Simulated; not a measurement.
# F on Ru(0001): change of the work function, part 2 of 6

Aim: the work function of Ru(0001) at several coverages of F (hcp site), and the dipole that each adsorbate carries.

Plane-wave DFT, PBE, built-in PAW (the session's first sound run).

So far, work function, upper face (eV): step 2 (the clean slab) 5.03.

### 3. Adsorbate added, k-mesh 5×5×1, coverage 0.111 ML

System of this step: F/Ru(0001). The cell holds 37 atoms: 36 Ru and 1 F. Its edges and angles: a = 8.100 Å, b = 8.100 Å, c = 25.678 Å, α = 90.0°, β = 90.0°, γ = 60.0°. Vacuum lies along c.

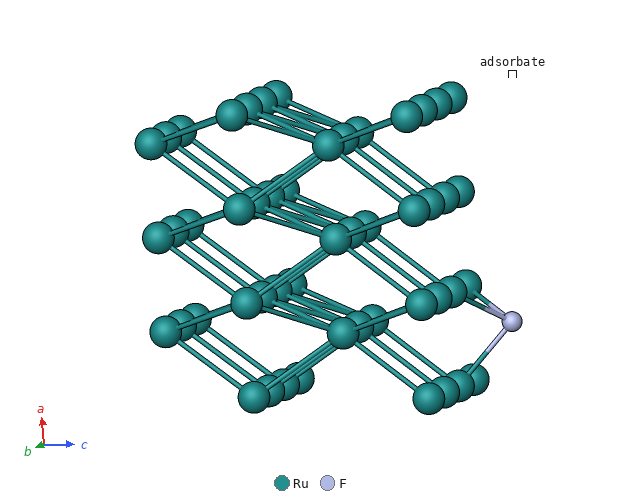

The cell of this step (ruthenium teal, fluorine light blue). Bonds to atoms that aren't drawn are left out. Some periodic images of atoms are drawn too.

The clean slab as it ended is repeated in the plane and the adsorbate is set on one face; the cell's size fixes the coverage, and the k-mesh shrinks with it to keep the sampling density about even. Adsorbate and upper layers relax, since the dipole depends on the height.

input.yaml reads:

```yaml
crystal:
  lattice:
    - [8.1, 0.0, 0.0]
    - [4.05, 7.0148057706, 0.0]
    - [0.0, 0.0, 25.6775450963]
  atoms:
    - { symbol: Ru, position: [0.2222222222, 0.2222222222, 0.3505007962] }
    - { symbol: Ru, position: [0.0, 0.0, 0.4337797854] }
    - { symbol: Ru, position: [0.2222222222, 0.2222222222, 0.517869914] }
    - { symbol: Ru, position: [0.0, 0.0, 0.598857832] }
    - { symbol: Ru, position: [0.2222222222, 0.5555555556, 0.3505007962] }
    - { symbol: Ru, position: [0.0, 0.3333333333, 0.4337797854] }
    - { symbol: Ru, position: [0.2222222222, 0.5555555556, 0.517869914] }
    - { symbol: Ru, position: [0.0, 0.3333333333, 0.598857832] }
    - { symbol: Ru, position: [0.2222222222, 0.8888888889, 0.3505007962] }
    - { symbol: Ru, position: [0.0, 0.6666666667, 0.4337797854] }
    - { symbol: Ru, position: [0.2222222222, 0.8888888889, 0.517869914] }
    - { symbol: Ru, position: [0.0, 0.6666666667, 0.598857832] }
    - { symbol: Ru, position: [0.5555555556, 0.2222222222, 0.3505007962] }
    - { symbol: Ru, position: [0.3333333333, 0.0, 0.4337797854] }
    - { symbol: Ru, position: [0.5555555556, 0.2222222222, 0.517869914] }
    - { symbol: Ru, position: [0.3333333333, 0.0, 0.598857832] }
    - { symbol: Ru, position: [0.5555555556, 0.5555555556, 0.3505007962] }
    - { symbol: Ru, position: [0.3333333333, 0.3333333333, 0.4337797854] }
    - { symbol: Ru, position: [0.5555555556, 0.5555555556, 0.517869914] }
    - { symbol: Ru, position: [0.3333333333, 0.3333333333, 0.598857832] }
    - { symbol: Ru, position: [0.5555555556, 0.8888888889, 0.3505007962] }
    - { symbol: Ru, position: [0.3333333333, 0.6666666667, 0.4337797854] }
    - { symbol: Ru, position: [0.5555555556, 0.8888888889, 0.517869914] }
    - { symbol: Ru, position: [0.3333333333, 0.6666666667, 0.598857832] }
    - { symbol: Ru, position: [0.8888888889, 0.2222222222, 0.3505007962] }
    - { symbol: Ru, position: [0.6666666667, 0.0, 0.4337797854] }
    - { symbol: Ru, position: [0.8888888889, 0.2222222222, 0.517869914] }
    - { symbol: Ru, position: [0.6666666667, 0.0, 0.598857832] }
    - { symbol: Ru, position: [0.8888888889, 0.5555555556, 0.3505007962] }
    - { symbol: Ru, position: [0.6666666667, 0.3333333333, 0.4337797854] }
    - { symbol: Ru, position: [0.8888888889, 0.5555555556, 0.517869914] }
    - { symbol: Ru, position: [0.6666666667, 0.3333333333, 0.598857832] }
    - { symbol: Ru, position: [0.8888888889, 0.8888888889, 0.3505007962] }
    - { symbol: Ru, position: [0.6666666667, 0.6666666667, 0.4337797854] }
    - { symbol: Ru, position: [0.8888888889, 0.8888888889, 0.517869914] }
    - { symbol: Ru, position: [0.6666666667, 0.6666666667, 0.598857832] }
    - { symbol: F, position: [0.2222222222, 0.2222222222, 0.6494992038] }
kpoints:
  mp_grid: { grid: [5, 5, 1] }
hamiltonian:
  xc: pbe
scf:
  occupations: { method: fermi_dirac, width: 0.1 }
  convergence: { dr2_threshold: 1.0e-08 }
efield:
  axis: 3
  dipole_correction: true
  ramp_position: 0.97
  ramp_width: 0.06
relax:
  f_tol: 0.02
  max_steps: 60
  constraints:
    - { sites: [0, 1, 4, 5, 8, 9, 12, 13, 16, 17, 20, 21, 24, 25, 28, 29, 32, 33] }
output:
  bader: true
  write_potential: true
  write_density: true
  volumetric_format: npy
```

Run with:

```
> dft run input.yaml --threads 4 --pin off --max-ram 12288MiB --backend cpu --events-out ev --progress --plain --runs-dir out
```

Numbers of over 12 decimals in the logs are rounded to 6 here.

The log of the run:

```text
[...]
Crystal: 37 atoms, lattice volume = 1458.996 Å³
Basis set: ecut = 420 eV, 28447 PW (Γ), exchange–correlation on 120×120×360 points (8 copies of the dense FFT grid, shifted against one another)
Bands: 350, of which v1, the nominal top of the filled ones, is band 292 counted from 1 (291 counted from 0)
Symmetry: 6 space group operations
[...]
k-points: 5 of 25 (time reversal used)
[...]
SCF iter   1: F=—  HF=-212422.435808 eV  |F-HF|=—  |Δ(HF+E_count)|=         —  Δρ=9.05e-3  dr2=5.79e0  ethr=1.77e-3  p=0.123 e·Å  D=1.52e-2 V/Å  ΔV_dip=-0.39 eV  dr2_dipole=4.32e-2  V_vac-E_F(+/−)=4.34/4.73 eV  ⟨swp⟩=7.2  Hψ=7294  notcnv=0  defer=2
[...]
SCF iter  10: F=-212422.286027 eV  HF=-212422.286027 eV  |F-HF|=5.41e-8  |Δ(HF+E_count)|=   1.39e-7  Δρ=5.87e-7  dr2=7.26e-9  ethr=1.72e-12  p=0.046 e·Å  D=5.67e-3 V/Å  ΔV_dip=-0.15 eV  dr2_dipole=8.85e-11  V_vac-E_F(+/−)=4.92/5.07 eV  ⟨swp⟩=10.8  Hψ=13052  notcnv=0
SCF 1 converged in 10 iterations: F = -212422.286027 eV  dr2 = 7.26e-9
[...]
relax step   1: F+E_penalty+E_count = -212422.28602671 eV  Δ(F+E_penalty+E_count) = +0.000e0 eV  max|allowed force component| = 3.982e0 eV/Å  Δτ_max = 0.0000 Å  (10 SCF iters, accepted)
[...]
SCF iter   9: F=-212422.797903 eV  HF=-212422.797903 eV  |F-HF|=1.89e-7  |Δ(HF+E_count)|=   4.87e-7  Δρ=8.25e-7  dr2=9.02e-9  ethr=1.72e-12  p=0.001 e·Å  D=1.48e-4 V/Å  ΔV_dip=-0.00 eV  dr2_dipole=7.99e-11  V_vac-E_F(+/−)=5.07/5.07 eV  ⟨swp⟩=11.0  Hψ=13888  notcnv=0
SCF 2 converged in 9 iterations: F = -212422.797903 eV  dr2 = 9.02e-9
relax step   2: F+E_penalty+E_count = -212422.79790347 eV  Δ(F+E_penalty+E_count) = -5.119e-1 eV  max|allowed force component| = 1.649e0 eV/Å  Δτ_max = 0.1966 Å  (9 SCF iters, accepted)
SCF iter   1: F=—  HF=-212422.969012 eV  |F-HF|=—  |Δ(HF+E_count)|=         —  Δρ=2.44e-3  dr2=1.12e-1  ethr=3.39e-4  p=0.001 e·Å  D=1.49e-4 V/Å  ΔV_dip=-0.00 eV  dr2_dipole=1.84e-2  V_vac-E_F(+/−)=5.07/5.07 eV  ⟨swp⟩=4.0  Hψ=3643  notcnv=0  defer=8
[...]
SCF iter  10: F=-212422.945858 eV  HF=-212422.945858 eV  |F-HF|=1.94e-8  |Δ(HF+E_count)|=   1.04e-7  Δρ=3.30e-7  dr2=3.85e-9  ethr=1.72e-12  p=-0.041 e·Å  D=-5.07e-3 V/Å  ΔV_dip=0.13 eV  dr2_dipole=6.50e-11  V_vac-E_F(+/−)=5.20/5.07 eV  ⟨swp⟩=9.6  Hψ=11465  notcnv=0
SCF 3 converged in 10 iterations: F = -212422.945858 eV  dr2 = 3.85e-9
relax step   3: F+E_penalty+E_count = -212422.94585790 eV  Δ(F+E_penalty+E_count) = -1.480e-1 eV  max|allowed force component| = 3.907e-1 eV/Å  Δτ_max = 0.1073 Å  (10 SCF iters, accepted)
[...]
relax step   4: F+E_penalty+E_count = -212422.94840558 eV  Δ(F+E_penalty+E_count) = -2.548e-3 eV  max|allowed force component| = 3.123e-1 eV/Å  Δτ_max = 0.0967 Å  (10 SCF iters, accepted)
[...]
relax step   5: F+E_penalty+E_count = -212422.96145695 eV  Δ(F+E_penalty+E_count) = -1.305e-2 eV  max|allowed force component| = 7.122e-2 eV/Å  Δτ_max = 0.0493 Å  (10 SCF iters, accepted)
SCF iter   1: F=—  HF=-212422.966793 eV  |F-HF|=—  |Δ(HF+E_count)|=         —  Δρ=1.16e-3  dr2=8.53e-2  ethr=1.38e-4  p=-0.059 e·Å  D=-7.38e-3 V/Å  ΔV_dip=0.19 eV  dr2_dipole=1.95e-2  V_vac-E_F(+/−)=5.25/5.07 eV  ⟨swp⟩=2.0  Hψ=2968  notcnv=0  defer=7
[...]
SCF iter   9: F=-212422.965688 eV  HF=-212422.965688 eV  |F-HF|=2.54e-8  |Δ(HF+E_count)|=   1.73e-8  Δρ=2.75e-7  dr2=1.58e-9  ethr=1.72e-12  p=-0.061 e·Å  D=-7.62e-3 V/Å  ΔV_dip=0.20 eV  dr2_dipole=6.66e-12  V_vac-E_F(+/−)=5.26/5.06 eV  ⟨swp⟩=10.0  Hψ=11985  notcnv=0
SCF 6 converged in 9 iterations: F = -212422.965688 eV  dr2 = 1.58e-9
relax step   6: F+E_penalty+E_count = -212422.96568802 eV  Δ(F+E_penalty+E_count) = -4.231e-3 eV  max|allowed force component| = 9.194e-3 eV/Å  Δτ_max = 0.0182 Å  (9 SCF iters, accepted)
NSCF: frozen V_eff on 5 k-points
[...]
WARN: The output density's exchange-correlation potential varies sharply where the density is thin. Do not read a vacuum level from v_tot or v_xc, or from such a field of the output density. On a cell that repeats whose density bears no net charge and no dipole along the vacuum's axis use v_es (v_loc + v_h of the components); under efield.dipole_correction with no amplitude use v_es + v_field, which holds any externa [...]
SCF converged after 9 iterations
Free energy (F): -212422.965688 eV
[...]
Internal energy: -212421.505046 eV  (E = F + TS)
E sigma→0 (E₀):  -212422.235367 eV
Entropy (-TS):   -1.460642 eV (-39.477 meV/atom)
Fermi energy:    4.571189 eV
Dipole field:    D = -0.007617 V/Å  (p = -0.061419 e·Å, saw-weighted, corrected)
Work function:   Φ+ = 5.2586 eV   Φ− = 5.0630 eV
[...]
--- Forces (eV/Å), atoms counted from 1 ---
  atom   1  Ru     0.00000000     0.00000000     0.45881446
  atom   2  Ru    -0.02031518    -0.01172898    -0.55756451
  atom   3  Ru     0.00000000     0.00000000     0.00919427
  atom   4  Ru     0.00300499     0.00173493    -0.00874603
  atom   5  Ru    -0.02224088    -0.00166754     0.48969431
  atom   6  Ru    -0.01796263     0.01037073    -0.46069861
  atom   7  Ru    -0.00612717     0.00117483     0.00304301
  atom   8  Ru    -0.00303220     0.00175064    -0.00494197
  atom   9  Ru    -0.00967630     0.02009494     0.48969431
  atom  10  Ru    -0.00000000     0.02345795    -0.55756451
  atom  11  Ru    -0.00408102     0.00471887     0.00304301
  atom  12  Ru    -0.00000000    -0.00346986    -0.00874603
  atom  13  Ru    -0.01256458    -0.01842739     0.48969431
  atom  14  Ru    -0.00000000    -0.02074145    -0.46069861
  atom  15  Ru    -0.00204615    -0.00589370     0.00304301
  atom  16  Ru    -0.00000000    -0.00350128    -0.00494197
  atom  17  Ru     0.00000000     0.00000000     0.47119728
  atom  18  Ru     0.01796263     0.01037073    -0.46069861
  atom  19  Ru     0.00000000     0.00000000     0.00144960
  atom  20  Ru     0.00303220     0.00175064    -0.00494197
  atom  21  Ru     0.00967630     0.02009494     0.48969431
  atom  22  Ru    -0.00914058     0.00527732    -0.43456359
  atom  23  Ru     0.00408102     0.00471887     0.00304301
  atom  24  Ru    -0.00055644     0.00032126     0.00252742
  atom  25  Ru     0.01256458    -0.01842739     0.48969431
  atom  26  Ru     0.02031518    -0.01172898    -0.55756451
  atom  27  Ru     0.00204615    -0.00589370     0.00304301
  atom  28  Ru    -0.00300499     0.00173493    -0.00874603
  atom  29  Ru     0.02224088    -0.00166754     0.48969431
  atom  30  Ru    -0.00000000    -0.01055463    -0.43456359
  atom  31  Ru     0.00612717     0.00117483     0.00304301
  atom  32  Ru     0.00000000    -0.00064252     0.00252742
  atom  33  Ru     0.00000000     0.00000000     0.49657914
  atom  34  Ru     0.00914058     0.00527732    -0.43456359
  atom  35  Ru     0.00000000     0.00000000     0.00062506
  atom  36  Ru     0.00055644     0.00032126     0.00252742
  atom  37  F      0.00000000     0.00000000    -0.00240509
  max |Σ_I F_I| component: 8.32e-5 eV/Å
--- Band table (eV; the first three rows and the last of 5) ---
  k-point 0: bands = [... 288 lower, 4.8533, 4.8533, 4.8682, 4.8762, 4.8762, 4.8946, 4.9333, 4.9380, ... 54 higher]
  k-point 1: bands = [... 288 lower, 4.5998, 4.6187, 4.6275, 4.6317, 4.6591, 4.6894, 4.7450, 4.8047, ... 54 higher]
  k-point 2: bands = [... 288 lower, 4.3854, 4.4134, 4.4902, 4.5823, 4.5845, 4.6091, 4.7279, 4.7591, ... 54 higher]
  k-point 4: bands = [... 288 lower, 4.2991, 4.3902, 4.4537, 4.4996, 4.5320, 4.5698, 4.5807, 4.6117, ... 54 higher]
--- Relaxed structure (6 steps of the walk, 6 accepted, 0 SCFs on fresh bases) ---
  F+E_penalty+E_count = -212422.96568802 eV   max|allowed force component| = 9.194e-3 eV/Å
  atoms:
    - { symbol: Ru, position: [0.222222, 0.222222, 0.350501] }
    - { symbol: Ru, position: [-1.1111125783211258e-11, -1.111112578321126e-11, 0.4337797854] }
    - { symbol: Ru, position: [0.222222, 0.222222, 0.516799] }
    - { symbol: Ru, position: [-0.00213289, -0.00213289, 0.598513] }
    - { symbol: Ru, position: [0.222222, 0.555556, 0.350501] }
    - { symbol: Ru, position: [2.2222196305321518e-11, 0.333333, 0.4337797854] }
    - { symbol: Ru, position: [0.223177, 0.555137, 0.518192] }
    - { symbol: Ru, position: [-0.000340745, 0.333504, 0.599509] }
    - { symbol: Ru, position: [0.222222, 0.888889, 0.350501] }
    - { symbol: Ru, position: [-1.1111112030448567e-11, 0.666667, 0.4337797854] }
    - { symbol: Ru, position: [0.223177, 0.888353, 0.518192] }
    - { symbol: Ru, position: [-0.00213289, 0.670932, 0.598513] }
    - { symbol: Ru, position: [0.555556, 0.222222, 0.350501] }
    - { symbol: Ru, position: [0.333333, 2.2222210308134437e-11, 0.4337797854] }
    - { symbol: Ru, position: [0.555137, 0.223177, 0.518192] }
    - { symbol: Ru, position: [0.333504, -0.000340745, 0.599509] }
    - { symbol: Ru, position: [0.555556, 0.555556, 0.350501] }
    - { symbol: Ru, position: [0.333333, 0.333333, 0.4337797854] }
    - { symbol: Ru, position: [0.555556, 0.555556, 0.517573] }
    - { symbol: Ru, position: [0.333504, 0.333504, 0.599509] }
    - { symbol: Ru, position: [0.555556, 0.888889, 0.350501] }
    - { symbol: Ru, position: [0.333333, 0.666667, 0.4337797854] }
    - { symbol: Ru, position: [0.555137, 0.888353, 0.518192] }
    - { symbol: Ru, position: [0.333709, 0.666479, 0.598921] }
    - { symbol: Ru, position: [0.888889, 0.222222, 0.350501] }
    - { symbol: Ru, position: [0.666667, -1.111112578321126e-11, 0.4337797854] }
    - { symbol: Ru, position: [0.888353, 0.223177, 0.518192] }
    - { symbol: Ru, position: [0.670932, -0.00213289, 0.598513] }
    - { symbol: Ru, position: [0.888889, 0.555556, 0.350501] }
    - { symbol: Ru, position: [0.666667, 0.333333, 0.4337797854] }
    - { symbol: Ru, position: [0.888353, 0.555137, 0.518192] }
    - { symbol: Ru, position: [0.666479, 0.333709, 0.598921] }
    - { symbol: Ru, position: [0.888889, 0.888889, 0.350501] }
    - { symbol: Ru, position: [0.666667, 0.666667, 0.4337797854] }
    - { symbol: Ru, position: [0.888889, 0.888889, 0.517992] }
    - { symbol: Ru, position: [0.666479, 0.666479, 0.598921] }
    - { symbol: F, position: [0.222222, 0.222222, 0.663889] }
--- Bader charges: 37 sites ---
  site symbol  charge [e]  shift [e]
     0     Ru     -0.0509     0.0000
     1     Ru      0.0443     0.0000
     2     Ru      0.0668     0.0001
     3     Ru     -0.0332     0.0001
     4     Ru     -0.0516     0.0000
     5     Ru      0.0495     0.0000
     6     Ru      0.0543     0.0000
     7     Ru      0.1178     0.0002
     8     Ru     -0.0517     0.0000
     9     Ru      0.0443     0.0000
    10     Ru      0.0543     0.0000
    11     Ru     -0.0332     0.0001
    12     Ru     -0.0516     0.0000
    13     Ru      0.0495     0.0000
    14     Ru      0.0543     0.0000
    15     Ru      0.1178     0.0002
    16     Ru     -0.0542     0.0000
    17     Ru      0.0495     0.0000
    18     Ru      0.0628     0.0001
    19     Ru      0.1178     0.0002
    20     Ru     -0.0516     0.0000
    21     Ru      0.0506     0.0000
    22     Ru      0.0543     0.0000
    23     Ru     -0.0339     0.0001
    24     Ru     -0.0516     0.0000
    25     Ru      0.0443     0.0000
    26     Ru      0.0543     0.0000
    27     Ru     -0.0332     0.0001
    28     Ru     -0.0516     0.0000
    29     Ru      0.0506     0.0000
    30     Ru      0.0543     0.0000
    31     Ru     -0.0339     0.0001
    32     Ru     -0.0529     0.0000
    33     Ru      0.0506     0.0000
    34     Ru      0.0632     0.0001
    35     Ru     -0.0339     0.0001
    36      F     -0.6365     0.0007
  estimated error of the sums over rays = 5.1e-4 e
```

Wall time 15 min (4 threads of Arm Neoverse V1, shared host); peak memory 9.2 GiB.

This run has no spin polarisation although its electron count is odd.

Step by step:

| step | energy less that of the first step (eV) | largest force component (eV/Å) |
| --- | --- | --- |
| 1 | 0.0000 | 3.9824 |
| 2 | -0.5119 | 1.6494 |
| 3 | -0.6598 | 0.3907 |
| 4 | -0.6624 | 0.3123 |
| 5 | -0.6754 | 0.0712 |
| 6 | -0.6797 | 0.0092 |

The run keeps the 6 symmetry operations that it works with, so distortions that break them were not tested.

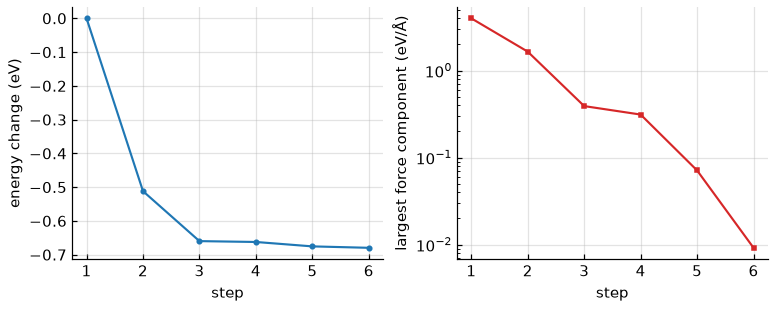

Energy and largest force along the relaxation.

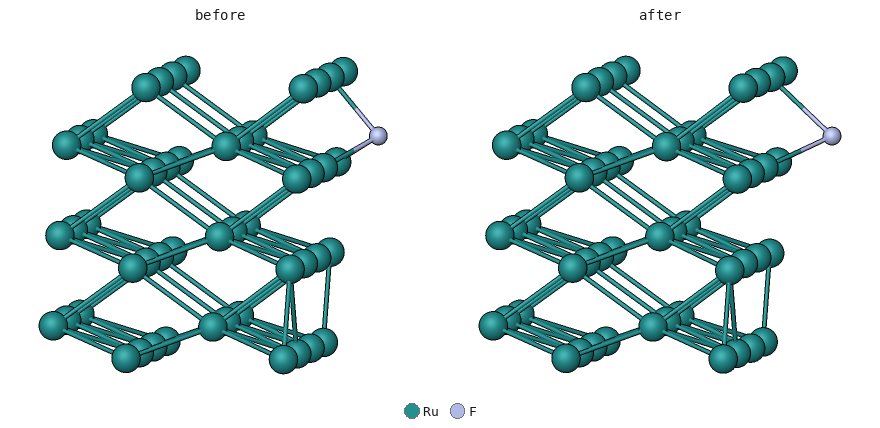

Before and after, at one scale. Bonds to atoms that aren't drawn are left out.

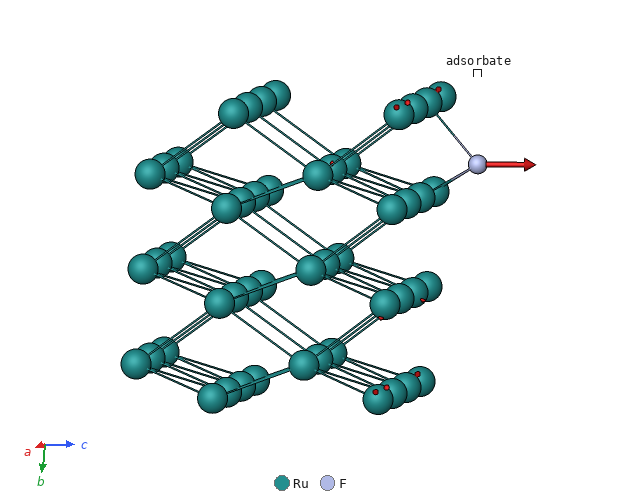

Displacements in the relaxation, exaggerated; the longest in the cell stands for 0.37 Å. Bonds to atoms that aren't drawn are left out. Some periodic images of atoms are drawn too.

The atoms that moved most (Å):

| atom | dx | dy | dz | length |
| --- | --- | --- | --- | --- |
| F37 | 0.000 | 0.000 | 0.369 | 0.369 |
| Ru28 | 0.026 | -0.015 | -0.009 | 0.031 |
| Ru4 | -0.026 | -0.015 | -0.009 | 0.031 |
| Ru12 | 0.000 | 0.030 | -0.009 | 0.031 |
| Ru3 | 0.000 | 0.000 | -0.028 | 0.028 |
| Ru16 | 0.000 | -0.002 | 0.017 | 0.017 |
| Ru8 | -0.002 | 0.001 | 0.017 | 0.017 |
| Ru20 | 0.002 | 0.001 | 0.017 | 0.017 |

The relaxed structure:

```
Ru F
1.0
     8.10000    0.00000    0.00000
     4.05000    7.01481    0.00000
     0.00000    0.00000   25.67755
Ru F
36 1
Direct
  0.22222 0.22222 0.35050
  0.00000 0.00000 0.43378
  0.22222 0.22222 0.51680
  0.99787 0.99787 0.59851
  0.22222 0.55556 0.35050
  0.00000 0.33333 0.43378
  0.22318 0.55514 0.51819
  0.99966 0.33350 0.59951
  0.22222 0.88889 0.35050
  0.00000 0.66667 0.43378
  0.22318 0.88835 0.51819
  0.99787 0.67093 0.59851
  0.55556 0.22222 0.35050
  0.33333 0.00000 0.43378
  0.55514 0.22318 0.51819
  0.33350 0.99966 0.59951
  0.55556 0.55556 0.35050
  0.33333 0.33333 0.43378
  0.55556 0.55556 0.51757
  0.33350 0.33350 0.59951
  0.55556 0.88889 0.35050
  0.33333 0.66667 0.43378
  0.55514 0.88835 0.51819
  0.33371 0.66648 0.59892
  0.88889 0.22222 0.35050
  0.66667 0.00000 0.43378
  0.88835 0.22318 0.51819
  0.67093 0.99787 0.59851
  0.88889 0.55556 0.35050
  0.66667 0.33333 0.43378
  0.88835 0.55514 0.51819
  0.66648 0.33371 0.59892
  0.88889 0.88889 0.35050
  0.66667 0.66667 0.43378
  0.88889 0.88889 0.51799
  0.66648 0.66648 0.59892
  0.22222 0.22222 0.66389
```

Numbers from this step:

| Quantity | Value |
| --- | --- |
| energy at zero smearing | -212422.2354 eV |
| work function, upper face | 5.259 eV |
| work function, lower face | 5.063 eV |
| dipole along the normal | -0.06142 e·Å |
| step between the vacuum levels | 0.1956 eV |

Running mean over 2.138 Å of the planar mean; the ramp of the sawtooth is left out. Electron's electrostatic potential energy less the Fermi level against z:

| z (Å) | electron's electrostatic potential energy less the Fermi level (eV) |
| --- | --- |
| 3 | 5.06 |
| 4 | 5.06 |
| 5 | 5.06 |
| 6 | 4.97 |
| 7 | 3.94 |
| 8 | -6.28 |
| 9 | -14.3 |
| 10 | -14.6 |
| 11 | -14.8 |
| 12 | -14.6 |
| 13 | -14.8 |
| 14 | -15.5 |
| 15 | -14.9 |
| 16 | -11.7 |
| 17 | 1.42 |
| 18 | 4.68 |
| 19 | 5.23 |
| 20 | 5.26 |
| 21 | 5.26 |
| 22 | 5.26 |

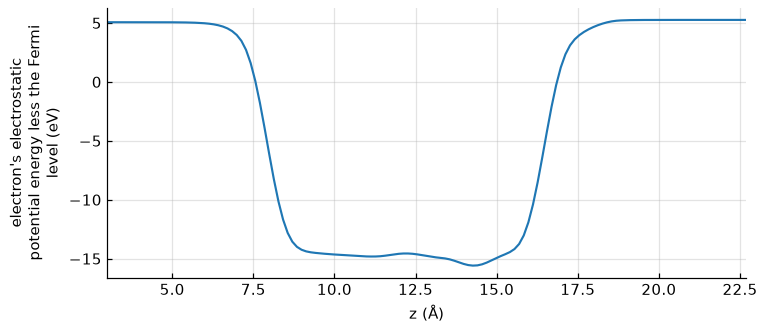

Electron's electrostatic potential energy less the Fermi level, plotted against z.

The relaxation took 6 steps and lowered the energy by 0.68 eV; the largest force on the free atoms ends at 0.0092 eV/Å.

The covered face has 5.26 eV, +0.23 eV against the clean one; the bare back face has moved by +0.00 eV, a measure of how thin the slab is.

[end of part 2 of 6]

[Logs are printed without paths, hosts, clocks, repeated set-up lines and the standing remarks that a program may print on its own settings, such as how far it seeks lower states.]

[Hosts, paths, dates, database ids (printed as entryN), source tags and the programs' standing remarks are cut or masked in the printed files.]

[Maps of the electrostatic potential energy from the program leave out the sawtooth potential of an applied field or a dipole correction, so their vacuum need not be flat; planar profiles and work functions include it.]
